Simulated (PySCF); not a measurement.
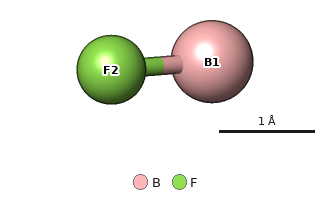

Fig. 1: The input geometry (ball-and-stick view, seen at a tilt; atoms are numbered from 1 in the order of the input). Bond lengths as drawn: B–F 1.26 Å.

## BF: single-point calculation

- system: BF (13768-60-0), SMILES [B]F
- method: MP2/STO-3G, RHF (PySCF 2.14.0)

The geometry comes from this level: PBE0-D4/def2-TZVP.

### The input (run.py)
```python
from pyscf import gto, scf, mp

mol = gto.Mole()
mol.atom = '''
B        0.000000       0.000000      -0.009350
F        0.000000       0.000000       1.253740
'''
mol.basis = 'sto-3g'
mol.max_memory = 1860
mol.verbose = 3
mol.charge = 0
mol.build()

hf = scf.RHF(mol)
hf.conv_tol = 1e-10
hf.kernel()
if not hf.converged:
    hf = hf.newton().run(hf.mo_coeff, hf.mo_occ)

pt = mp.MP2(hf, frozen=2).run()
e_tot = pt.e_tot
print('E(%s) = %.9f' % ('MP2', e_tot))
```

Run on 1 thread of Arm Neoverse N1, 24 GiB of memory available, shared host.

Launched with:
```bash
OMP_NUM_THREADS=1 python run.py
```

### What the program printed
```
converged SCF energy = -122.35613445426
E(RMP2) = -122.418162935863  E_corr = -0.0620284816026154
E(SCS-RMP2) = -122.418751228445  E_corr = -0.062616774185288
E(MP2) = -122.418162936
```

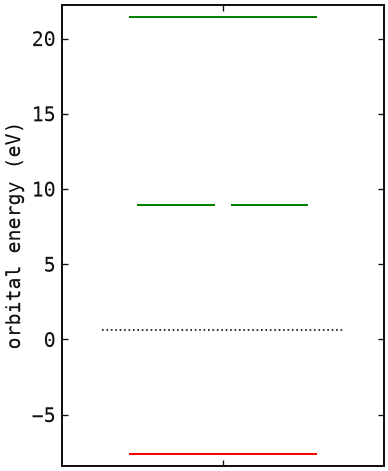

Fig. 2: Orbital energies near the frontier (SCF reference); the dotted line parts filled from empty levels, and levels within 0.02 eV of each other stand side by side. Highest filled −7.61 eV, lowest empty 8.93 eV, 16.54 eV apart.

### Key numbers

```csv
quantity,value
outcome,converged
total energy,−122.418163 hartree
SCF energy,−122.356134 hartree
correlation energy,−0.062028 hartree
basis functions,10
HOMO of the SCF reference,−7.61 eV
LUMO of the SCF reference,8.93 eV
wall time,0.97 s
peak memory,0.12 GiB
```
